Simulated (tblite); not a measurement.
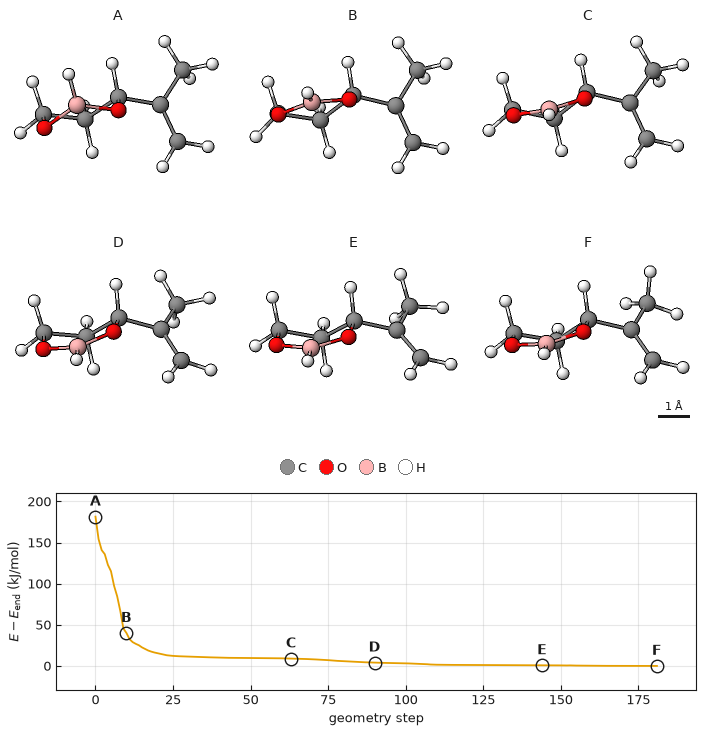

Frames of a relaxation of C$_{6}$H$_{11}$BO$_{2}$, marked on the history of the run. Style: ball-and-stick. Shown at a tilt.

All numbers below come from GFN2-xTB geometry optimisation, gas phase in tblite. 

Q: Describe the path.

A: The atom that moves furthest after the best rigid fit is an H atom (1.78 Å). Largest moves by element: H 1.78 Å, C 0.66 Å, B 0.41 Å, O 0.38 Å. Some distances before and after: B–O 1.476 → 1.348 Å, C–H 1.119 → 1.086 Å, C–H 1.125 → 1.102 Å, C–H 1.097 → 1.077 Å. Among the angles between lasting bonds that change: C–O–B 108.8° → 120.6°, C–O–B 107.5° → 119.3°, O–B–O 115.5° → 124.5°. Among other motions, torsion angles change about B–O by about 75°, B–O by about 75°, C–C by about 65°. Over 181 geometry steps the energy falls by 181.6 kJ/mol. Cost: 2.1 s on 1 thread of Arm Neoverse N1, with other jobs on the host. From step 0 to 10: an H atom moves most (0.84 Å), energy −141.6 kJ/mol. From step 10 to 63: an H atom moves most (0.72 Å), energy −31.0 kJ/mol. From step 63 to 90: an H atom moves most (0.84 Å), energy −4.95 kJ/mol. From step 90 to 144: an H atom moves most (0.44 Å), energy −3.29 kJ/mol. From step 144 to 181: an H atom moves most (0.59 Å), energy −0.76 kJ/mol.

```csv
step,"E − E(0), kJ/mol"
0,0.00
1,-27.37
2,-40.71
3,-45.66
4,-58.58
5,-66.41
6,-84.22
7,-96.91
8,-114.68
9,-136.08
10,-141.58
19,-165.22
28,-169.93
37,-171.11
46,-171.82
55,-172.03
64,-172.66
73,-173.99
82,-176.28
91,-177.63
100,-178.36
109,-179.97
118,-180.33
127,-180.44
136,-180.71
145,-180.81
154,-181.07
163,-181.43
172,-181.51
181,-181.57
```
